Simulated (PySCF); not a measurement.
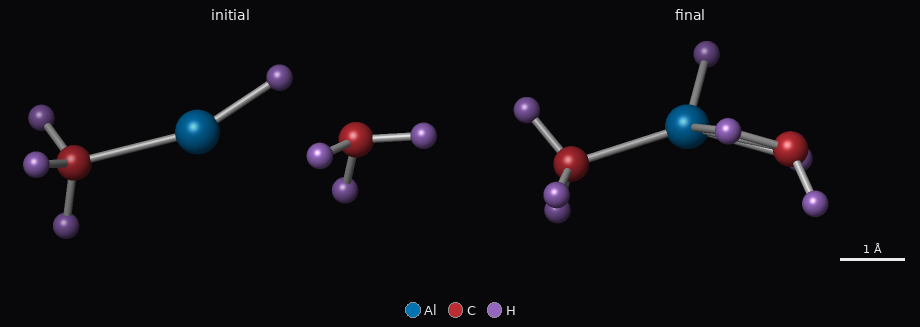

The structure of C2H7Al (coarse preliminary run) before (left) and after (right) a relaxation, at one scale.

A ball-and-stick model, seen at a tilt.

The reaction that was planned forms C2–H3 and breaks Al1–C2, Al1–H3 (atoms numbered from 1 in input order).

All numbers below come from RKS PBE0-D4/def2-SVP, partitioned rational-function steps on a Bofill-updated Hessian in PySCF. 

**Summarise the run.**

The relaxation stopped without meeting its thresholds, so the last structure isn't shown to be converged. The atom that moves furthest after the best rigid fit is an H atom (1.61 Å). By element the largest moves are H 1.61 Å, C 0.64 Å, Al 0.58 Å. Some distances before and after: Al–H 2.503 → 1.840 Å, Al–H 2.508 → 1.857 Å, Al–C 2.589 → 2.059 Å, Al–C 2.031 → 1.940 Å. New bonds form, among them: Al–C (2.59 → 2.06 Å), Al–H (2.50 → 1.84 Å), Al–H (2.51 → 1.86 Å). Among the angles between lasting bonds that change: H–Al–C 159.1° → 119.2°, H–C–H 107.6° → 126.2°, Al–C–H 113.1° → 106.3°. Among other motions, groups turn about Al–C by about 55°. The energy falls by 195.6 kJ/mol in 59 geometry steps. Cost: 2.7 min on 4 threads of AMD EPYC 9R45 96-Core, on a shared host.
